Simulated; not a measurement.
# Simulated STM of Au(100)-p(2x2)-La surface alloy, part 3 of 3

Wanted: filled- and empty-state images of Au(100)-p(2x2)-La surface alloy.

Plane-wave DFT, PBE-D3(BJ), built-in PAW (the session's first sound run).

So far, work function, upper face (eV): step 2 (relaxing the slab) 3.37; step 3 (images and spectra) 3.35.

## (4) Another functional: hamiltonian.xc = "r2scan"

This step: plane-wave DFT, r2SCAN, built-in PAW; Tersoff-Hamann images, but for the change named below.

The geometry is kept and the functional is r2SCAN; other changes against the main runs: but for the change named below files, cutoff 420 → 500 and no dispersion term, which doesn't act on the electrons.

Input file input.yaml:

```yaml
crystal:
  lattice:
    - [5.7699913345, 0.0, 0.0]
    - [0.0, 5.7699913345, 0.0]
    - [0.0, 0.0, 24.556]
  atoms:
    - { symbol: Au, position: [0.25, 0.25, 0.346147581] }
    - { symbol: Au, position: [0.25, 0.75, 0.346147581] }
    - { symbol: Au, position: [0.75, 0.25, 0.346147581] }
    - { symbol: Au, position: [0.75, 0.75, 0.346147581] }
    - { symbol: Au, position: [0.0, 0.0, 0.4292230005] }
    - { symbol: Au, position: [0.0, 0.5, 0.4292230005] }
    - { symbol: Au, position: [0.5, 0.0, 0.4292230005] }
    - { symbol: Au, position: [0.5, 0.5, 0.4292230005] }
    - { symbol: Au, position: [0.2521020773, 0.2521020773, 0.5147743235] }
    - { symbol: Au, position: [0.2521020773, 0.7478979227, 0.5147743235] }
    - { symbol: Au, position: [0.7478979227, 0.2521020773, 0.5147743235] }
    - { symbol: Au, position: [0.7478979227, 0.7478979227, 0.5147743235] }
    - { symbol: Au, position: [0.0, 0.0, 0.6049357255] }
    - { symbol: Au, position: [0.0, 0.5, 0.6009286747] }
    - { symbol: Au, position: [0.5, 0.0, 0.6009286747] }
    - { symbol: La, position: [0.5, 0.5, 0.6211952491] }
kpoints:
  mp_grid: { grid: [10, 10, 1] }
hamiltonian:
  xc: r2scan
scf:
  occupations: { method: fermi_dirac, width: 0.05 }
  convergence: { dr2_threshold: 1.0e-09 }
  n_extra_bands: 31
efield:
  axis: 3
  dipole_correction: true
  ramp_position: 0.97
  ramp_width: 0.06
output:
  band_densities: [{ e_range: [-1.0, 0] }, { e_range: [0, 1.0] }]
  write_potential: true
  write_density: true
  volumetric_format: npy
```

Run with:

```sh
> dft run input.yaml --threads 4 --pin off --max-ram 12288MiB --backend cpu --events-out ev --progress --plain --runs-dir out
```

Numbers of over 12 decimals in the logs are rounded to 6 here.

The log of the run:

```text
[...]
Crystal: 16 atoms, lattice volume = 817.538 Å³
Basis set: ecut = 500 eV, 20781 PW (Γ), exchange–correlation on 180×180×720 points (64 copies of the dense FFT grid, shifted against one another)
Bands: 179, of which v1, the nominal top of the filled ones, is band 148 counted from 1 (147 counted from 0)
Symmetry: 8 space group operations
[...]
k-points: 21 of 100
[...]
SCF iter   1: F=—  HF=-203715.772861 eV  |F-HF|=—  |Δ(HF+E_count)|=         —  Δρ=9.15e-3  dr2=1.70e0  dr2_τ=8.21e-2  ethr=1.77e-3  p=0.313 e·Å  D=6.92e-2 V/Å  ΔV_dip=-1.70 eV  dr2_dipole=3.03e-1  V_vac-E_F(+/−)=3.17/4.87 eV  ⟨swp⟩=6.7  Hψ=14051  notcnv=0  defer=238
[...]
SCF iter  16: F=-203715.702286 eV  HF=-203715.702286 eV  |F-HF|=1.16e-10  |Δ(HF+E_count)|=  6.69e-10  Δρ=4.49e-8  dr2=7.87e-11  dr2_τ=2.12e-12  ethr=1.00e-12  p=0.324 e·Å  D=7.17e-2 V/Å  ΔV_dip=-1.76 eV  dr2_dipole=6.01e-12  V_vac-E_F(+/−)=3.35/5.11 eV  ⟨swp⟩=5.0  Hψ=9404  notcnv=0
SCF 1 converged in 16 iterations: F = -203715.702286 eV  dr2 = 7.87e-11
[...]
SCF converged after 16 iterations
an eigenvalue changed by more than its tolerance at an iteration that met the thresholds in force, so the SCF went on 2 times, its first undamped step at iteration 13: the last check found none over its tolerance
Free energy (F): -203715.702286 eV
[...]
Internal energy: -203715.665136 eV  (E = F + TS)
E sigma→0 (E₀):  -203715.683711 eV
Entropy (-TS):   -0.037150 eV (-2.322 meV/atom)
Fermi energy:    4.192258 eV
Dipole field:    D = 0.071738 V/Å  (p = 0.324110 e·Å, saw-weighted, corrected)
Work function:   Φ+ = 3.3521 eV   Φ− = 5.1137 eV
[...]
--- Band table (eV; the first three rows and the last of 21) ---
  k-point 0: bands = [... 144 lower, 3.8961, 4.0372, 4.0372, 4.4006, 4.4126, 4.4126, 4.4391, 4.6737, ... 27 higher]
  k-point 1: bands = [... 144 lower, 3.3119, 3.8039, 4.1060, 4.4027, 4.4634, 4.6018, 4.7370, 5.1591, ... 27 higher]
  k-point 2: bands = [... 144 lower, 3.4189, 3.6803, 4.2491, 4.2686, 4.6239, 4.7529, 4.9219, 5.4631, ... 27 higher]
  k-point 20: bands = [... 144 lower, 2.4169, 2.4169, 2.9408, 3.7160, 3.7160, 3.9622, 5.1054, 5.2288, ... 27 higher]
--- Band densities, each state counted as filled ---
  window                                       electrons  max residual (eV)  cut levels
  e_range: [-1, 0]                              5.180000             2.0e-6           0
  e_range: [0, 1]                               5.800000             3.8e-4           0
```

The job ended after 4.1 min (4 threads of Intel Xeon Platinum 8223CL at 3.00GHz (Skylake/Cascade Lake), shared host; peak memory 7 GiB).

Numbers from this step:

| Property | Result |
| --- | --- |
| energy at zero smearing | -203715.6837 eV |
| work function, upper face | 3.352 eV |
| work function, lower face | 5.114 eV |
| dipole along the normal | 0.3241 e·Å |
| decay constant at -1 V | 1.060 Å⁻¹ |
| decay constant at +1 V | 0.9733 Å⁻¹ |
| step between the vacuum levels | -1.762 eV |

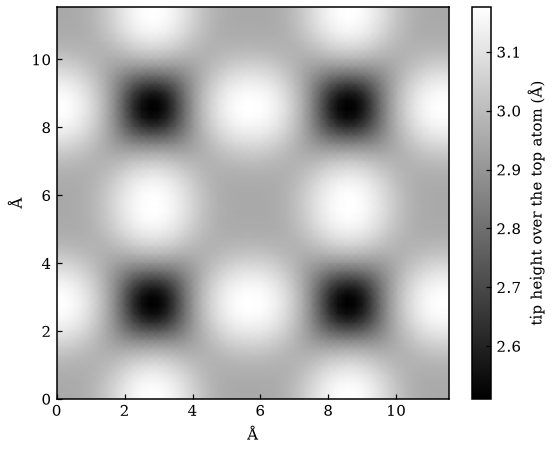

Tip height over the top atom over a1 and a2. Constant current at the density 2.754e-04 e/Å^3, sample bias -1 V. The cell is repeated, with its origin at the lower left corner.

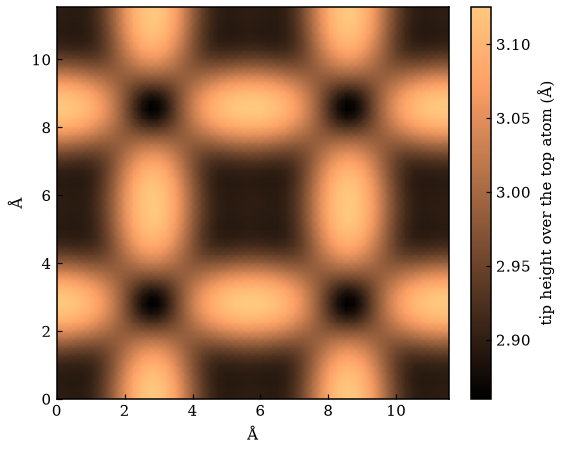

Tip height over the top atom over a1 and a2. Constant current at the density 2.972e-04 e/Å^3, sample bias +1 V. The cell is repeated, with its origin at the lower left corner.

The work function comes to 3.35 eV, +0.00 eV from the first level.

## (5) Another functional: hamiltonian.xc = "lda"

This step: plane-wave DFT, LDA, built-in PAW; Tersoff-Hamann images, but for the change named below.

The geometry is kept and the functional is LDA; other changes against the main runs: but for the change named below files and no dispersion term, which doesn't act on the electrons.

input.yaml, as its differences from that of step 4:

```diff
@@ -25,3 +25,3 @@
 hamiltonian:
-  xc: r2scan
+  xc: lda
 scf:
```

The log of the run:

```text
[...]
Crystal: 16 atoms, lattice volume = 817.538 Å³
Basis set: ecut = 420 eV, 16087 PW (Γ)
Bands: 179, of which v1, the nominal top of the filled ones, is band 148 counted from 1 (147 counted from 0)
Symmetry: 8 space group operations
[...]
k-points: 21 of 100
[...]
SCF iter   1: F=—  HF=-199047.306684 eV  |F-HF|=—  |Δ(HF+E_count)|=         —  Δρ=5.70e-3  dr2=1.13e0  ethr=1.77e-3  p=0.313 e·Å  D=6.92e-2 V/Å  ΔV_dip=-1.70 eV  dr2_dipole=1.07e-1  V_vac-E_F(+/−)=3.37/5.06 eV  ⟨swp⟩=7.1  Hψ=14319  notcnv=0  defer=186
[...]
SCF iter  11: F=-199047.223636 eV  HF=-199047.223636 eV  |F-HF|=7.86e-10  |Δ(HF+E_count)|=   3.14e-9  Δρ=1.68e-7  dr2=4.56e-10  ethr=1.00e-12  p=0.338 e·Å  D=7.49e-2 V/Å  ΔV_dip=-1.84 eV  dr2_dipole=3.99e-12  V_vac-E_F(+/−)=3.68/5.52 eV  ⟨swp⟩=16.3  Hψ=14689  notcnv=0
SCF 1 converged in 11 iterations: F = -199047.223636 eV  dr2 = 4.56e-10
[...]
SCF converged after 11 iterations
Free energy (F): -199047.223636 eV
[...]
Internal energy: -199047.183542 eV  (E = F + TS)
E sigma→0 (E₀):  -199047.203589 eV
Entropy (-TS):   -0.040094 eV (-2.506 meV/atom)
Fermi energy:    3.856348 eV
Dipole field:    D = 0.074909 V/Å  (p = 0.338439 e·Å, saw-weighted, corrected)
Work function:   Φ+ = 3.6812 eV   Φ− = 5.5207 eV
[...]
--- Band table (eV; the first three rows and the last of 21) ---
  k-point 0: bands = [... 144 lower, 3.4998, 3.7084, 3.7084, 4.0280, 4.0280, 4.0347, 4.0385, 4.2985, ... 27 higher]
  k-point 1: bands = [... 144 lower, 3.0191, 3.4501, 3.7852, 4.0705, 4.0751, 4.1710, 4.3214, 4.7384, ... 27 higher]
  k-point 2: bands = [... 144 lower, 3.1349, 3.3809, 3.9099, 3.9351, 4.2182, 4.3607, 4.4887, 4.9689, ... 27 higher]
  k-point 20: bands = [... 144 lower, 2.2691, 2.2691, 2.7145, 3.4586, 3.4586, 3.6645, 4.6580, 4.8549, ... 27 higher]
--- Band densities, each state counted as filled ---
  window                                       electrons  max residual (eV)  cut levels
  e_range: [-1, 0]                              5.340000             2.4e-6           0
  e_range: [0, 1]                               6.720000             3.2e-4           0
```

Run time: 91 s. Hardware: 4 threads; peak memory 4.7 GiB; 5.9 min of CPU time.

Numbers from this step:

- energy at zero smearing: -199047.2036 eV
- work function, upper face: 3.681 eV
- work function, lower face: 5.521 eV
- dipole along the normal: 0.3384 e·Å
- decay constant at -1 V: 1.085 Å⁻¹
- decay constant at +1 V: 0.9879 Å⁻¹
- step between the vacuum levels: -1.839 eV

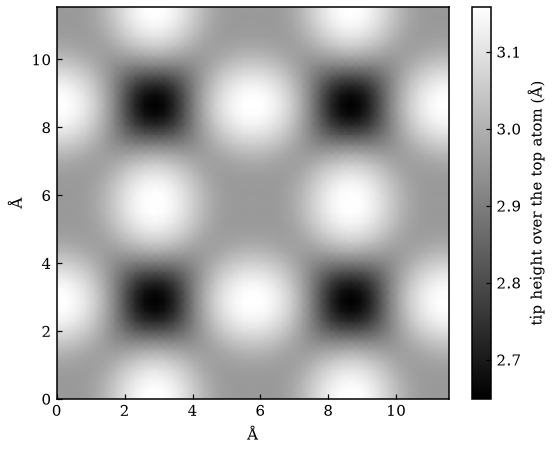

Tip height over the top atom over a1 and a2. Constant current at the density 2.520e-04 e/Å^3, sample bias -1 V. The cell is repeated, with its origin at the lower left corner.

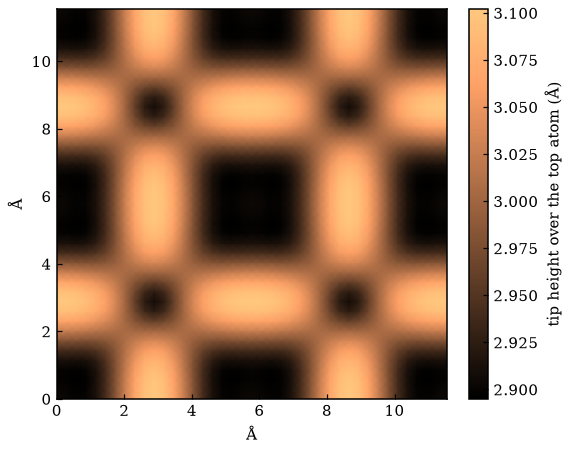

Tip height over the top atom over a1 and a2. Constant current at the density 3.648e-04 e/Å^3, sample bias +1 V. The cell is repeated, with its origin at the lower left corner.

The work function comes to 3.68 eV, +0.33 eV from the first level.

## (6) The same run with other settings

This step: plane-wave DFT, PBE-D3(BJ), built-in PAW; Tersoff-Hamann images.

A run with a changed input: it repeats the earlier run that gave the images with kpoints.mp_grid.grid from [10, 10, 1] to [3, 3, 1]; its output block differs too.

input.yaml, as its differences from that of step 5:

```diff
@@ -23,5 +23,6 @@
 kpoints:
-  mp_grid: { grid: [10, 10, 1] }
+  mp_grid: { grid: [3, 3, 1] }
 hamiltonian:
-  xc: lda
+  xc: pbe
+  dispersion: d3bj
 scf:
```

The log of the run:

```text
[...]
Crystal: 16 atoms, lattice volume = 817.538 Å³
Basis set: ecut = 420 eV, 16087 PW (Γ)
Bands: 179, of which v1, the nominal top of the filled ones, is band 148 counted from 1 (147 counted from 0)
Symmetry: 8 space group operations
[...]
k-points: 3 of 9
[...]
SCF iter   1: F=—  HF=-203496.161817 eV  |F-HF|=—  |Δ(HF+E_count)|=         —  Δρ=4.17e-3  dr2=1.46e0  ethr=1.77e-3  p=0.313 e·Å  D=6.92e-2 V/Å  ΔV_dip=-1.70 eV  dr2_dipole=6.36e-2  V_vac-E_F(+/−)=2.86/4.56 eV  ⟨swp⟩=7.3  Hψ=2089  notcnv=0  defer=21
[...]
SCF iter  13: F=-203496.075584 eV  HF=-203496.075584 eV  |F-HF|=3.49e-10  |Δ(HF+E_count)|=   2.82e-9  Δρ=1.72e-7  dr2=9.37e-10  ethr=1.00e-12  p=0.311 e·Å  D=6.88e-2 V/Å  ΔV_dip=-1.69 eV  dr2_dipole=5.12e-13  V_vac-E_F(+/−)=3.33/5.02 eV  ⟨swp⟩=16.0  Hψ=2278  notcnv=0
SCF 1 converged in 13 iterations: F = -203496.075584 eV  dr2 = 9.37e-10
[...]
SCF converged after 13 iterations
Free energy (F): -203496.075584 eV
[...]
Internal energy: -203495.974004 eV  (E = F + TS)
E sigma→0 (E₀):  -203496.024794 eV
Entropy (-TS):   -0.101580 eV (-6.349 meV/atom)
Fermi energy:    4.323604 eV
Dipole field:    D = 0.068804 V/Å  (p = 0.310855 e·Å, saw-weighted, corrected)
Work function:   Φ+ = 3.3301 eV   Φ− = 5.0197 eV
[...]
--- Band table (eV) ---
  k-point 0: bands = [... 144 lower, 3.8377, 3.9993, 3.9993, 4.3447, 4.3538, 4.3687, 4.3687, 4.6594, ... 27 higher]
  k-point 1: bands = [... 144 lower, 3.2134, 3.8695, 4.3136, 4.4137, 4.6408, 4.8284, 5.2220, 5.2514, ... 27 higher]
  k-point 2: bands = [... 144 lower, 2.5926, 2.7554, 2.9610, 3.7605, 3.8554, 4.3852, 4.7860, 5.0827, ... 27 higher]
--- Band densities, each state counted as filled ---
  window                                       electrons  max residual (eV)  cut levels
  e_range: [-1, 0]                              4.444444             2.4e-6           0
  e_range: [0, 1]                               8.444444             1.1e-4           0
```

The job ended after 14 s (4 threads; peak memory 2.1 GiB).

```csv
quantity,this run,earlier run,difference
"work function, upper face (eV)",3.330,3.348,-0.018
"work function, lower face (eV)",5.020,5.097,-0.078
dipole along the normal (e·Å),0.3109,0.3219,-0.011
decay constant at -1 V (Å⁻¹),0.9959,1.029,-0.033
"corrugation at -1 V, setpoint from 3 Å (Å)",0.2168,0.5380,-0.32
decay constant at +1 V (Å⁻¹),0.9434,0.9170,0.026
"corrugation at +1 V, setpoint from 3 Å (Å)",0.6909,0.2223,0.47
```

What moves beyond 0.01 in its unit (for the dipole 0.5 % and 5e-5 e·Å, for corrugations under 0.1 Å a tenth of their size): corrugation at +1 V, setpoint from 3 Å (+0.469 Å), corrugation at -1 V, setpoint from 3 Å (-0.321 Å), work function, lower face (-0.0778 eV), dipole along the normal (-0.011 e·Å) and decay constant at -1 V (-0.0334 Å⁻¹), among others.

The change shows in the results, which are not taken further.

## (7) The same run with other settings

An input spoilt on purpose, to show how the run answers: it repeats the earlier run that gave the images with scf.max_iter to 2; its output block differs too.

input.yaml, as its differences from that of step 6:

```diff
@@ -23,3 +23,3 @@
 kpoints:
-  mp_grid: { grid: [3, 3, 1] }
+  mp_grid: { grid: [10, 10, 1] }
 hamiltonian:
@@ -31,2 +31,3 @@
   n_extra_bands: 31
+  max_iter: 2
 efield:
```

The log of the run:

```text
scf.n_extra_bands = 31 over 148 filled bands (N_el = 296.0): the run solves 179 bands
Engine: dft, x86_64-unknown-linux-gnu
Pseudopotentials: kind: paw
Pseudopotential: Au, paw, valence charge 19, recommended cutoff 420 eV (normal), Au.paw
Pseudopotential: La, paw, valence charge 11, recommended cutoff 420 eV (normal), La.paw
Functional definition: PBE
  parameter kappa = 0.804
  parameter beta = 0.066725
  exchange = pbe_x(kappa = kappa, mu = beta*pi^2/3)
  correlation = pbe_c(beta = beta)
Crystal: 16 atoms, lattice volume = 817.538 Å³
Basis set: ecut = 420 eV, 16087 PW (Γ)
Bands: 179, of which v1, the nominal top of the filled ones, is band 148 counted from 1 (147 counted from 0)
Symmetry: 8 space group operations
Space group: P4mm (ITA 99), of the structure as read, at distance tolerance 9.4e-5 Å
k-points: 21 of 100
Non-local potential: Au, projectors of the file, l = 0: 3, l = 1: 2, l = 2: 2, l = 3: 1
Non-local potential: La, projectors of the file, l = 0: 3, l = 1: 2, l = 2: 2, l = 3: 3
PAW form: soft (Blöchl's): semilocal exchange-correlation on the pseudo side does not see the compensation charge
PAW one-centre angular grid: Au, 590 points (default); XC on 64 Gauss nodes
PAW one-centre angular grid: La, 590 points (default); XC on 64 Gauss nodes
Initial density: superposition of atomic densities (neutral atoms: chi_scale 0, normalization atom), corrected by the library's trained network
Initial wavefunctions: pseudopotential atomic-orbital guess
Functional: x = pbe(κ = 0.804, μ = 0.219515), c = pbe(β = 0.066725)
SCF iter   1: F=—  HF=-203496.459427 eV  |F-HF|=—  |Δ(HF+E_count)|=         —  Δρ=3.22e-3  dr2=9.58e-1  ethr=1.77e-3  p=0.313 e·Å  D=6.92e-2 V/Å  ΔV_dip=-1.70 eV  dr2_dipole=7.72e-2  V_vac-E_F(+/−)=3.00/4.70 eV  ⟨swp⟩=13.6  Hψ=42282  notcnv=0
efield: sawtooth ramp at fractional position 0.9700 (set: `efield.ramp_position`, or a place that a band, a saddle search or an elastic batch's reference lends), width 0.0600; the density the first Hamiltonian is built on has a dipole p = 0.313 e·Å; the dipole correction subtracts the counter field D = 6.92e-2 V/Å, which shifts the + side's vacuum level by -1.70 eV against the − side's; the planar-averaged density in the ramp window peaks in size at 2.0e-5 e/Å³
preconditioner: auto → LDOS  [metal: Δε(μ)=0.049 eV  Ē_g=7.243 eV  σ=0.050 eV  W_gap=0.24  n_scr=150 (ndim 8)  ℏωp=17.1 eV  f_vac=0.595  D(μ)=4.50/eV (n_scr^D=6)  β→1.0]
SCF iter   2: F=—  HF=-203496.427018 eV  |F-HF|=—  |Δ(HF+E_count)|=   3.24e-2  Δρ=2.84e-3  dr2=4.17e-1  ethr=3.24e-4  p=0.357 e·Å  D=7.91e-2 V/Å  ΔV_dip=-1.94 eV  dr2_dipole=3.15e-2  V_vac-E_F(+/−)=3.32/5.26 eV  ⟨swp⟩=12.6  Hψ=28813  notcnv=0
Error: did not converge after 2 iterations: dr2 = 4.17e-1 (threshold 1.00e-9), under the density mixer `msr1`, which `scf.mixing.algorithm: auto` chose by the deck's other keys (type `scf.mixing.algorithm: msr1` to keep it); raise `scf.max_iter`, which need not help a stalled SCF, or adjust the mixing (`scf.mixing`) or, under a smearing, its width (`scf.occupations.width`, in either direction: another width is another result); this SCF holds its density and magnetisation to the symmetry operations that it keeps, and cannot end on a state that breaks one of them: if the state sought breaks one, re-run with `crystal.symmetry.detect: [rest of the remark cut]
```

Wall time 52 s (4 threads); peak memory 3.8 GiB.

No converged result was reached; the numbers in the log don't describe the system.

The program's message: “Error: did not converge after 2 iterations: dr2 = 4.17e-1 (threshold 1.00e-9), under the density mixer `msr1`, which `scf.mixing.algorithm: auto` chose by the deck's other keys (type `scf.mixing.algor …”

The fault put into the input: too few SCF iterations.

## (8) Summary of results

- work function: 3.35 eV
- filled states, sample bias -0.3 V, setpoint the mean density at 3 Å: corrugation 0.61 Å, highest over Au
- filled states, sample bias -0.3 V, setpoint the mean density at 4.5 Å: corrugation 0.60 Å, highest over Au
- filled states, sample bias -1 V, setpoint the mean density at 3 Å: corrugation 0.54 Å, highest over Au
- filled states, sample bias -1 V, setpoint the mean density at 4.5 Å: corrugation 0.36 Å, highest over Au
- filled states, sample bias -2 V, setpoint the mean density at 3 Å: corrugation 0.54 Å, highest over Au
- filled states, sample bias -2 V, setpoint the mean density at 4.5 Å: corrugation 0.36 Å, highest over Au
- empty states, sample bias +0.3 V, setpoint the mean density at 3 Å: corrugation 0.62 Å, highest over Au
- empty states, sample bias +0.3 V, setpoint the mean density at 4.5 Å: corrugation 0.56 Å, highest over Au
- empty states, sample bias +1 V, setpoint the mean density at 3 Å: corrugation 0.22 Å, highest over Au
- empty states, sample bias +1 V, setpoint the mean density at 4.5 Å: corrugation 0.12 Å, highest over Au
- empty states, sample bias +2 V, setpoint the mean density at 3 Å: corrugation 1.4 Å, highest over La
- empty states, sample bias +2 V, setpoint the mean density at 4.5 Å: corrugation 0.86 Å, highest over La

What this shows: The bright spots lie over Au in the filled states and over Au or, by bias and height, over La in the empty states, with corrugations from 0.12 to 1.4 Å. Between 3 and 5 Å the density falls as exp(−2κz) with κ from 0.70 to 1.06 Å⁻¹, so the current drops by a factor of 4.1 to 8.3 per ångström. The Tersoff-Hamann model takes an s-wave tip and leaves out forces between tip and sample. The in-plane cell was held at the value typed in, not relaxed. Spin-orbit coupling is left out, which matters for the bands of elements this heavy.

[Logs are printed without paths, hosts, clocks, repeated set-up lines and the standing remarks that a program may print on its own settings, such as how far it seeks lower states.]

[Hosts, paths, dates, database ids (printed as entryN), source tags and the programs' standing remarks are cut or masked in the printed files.]
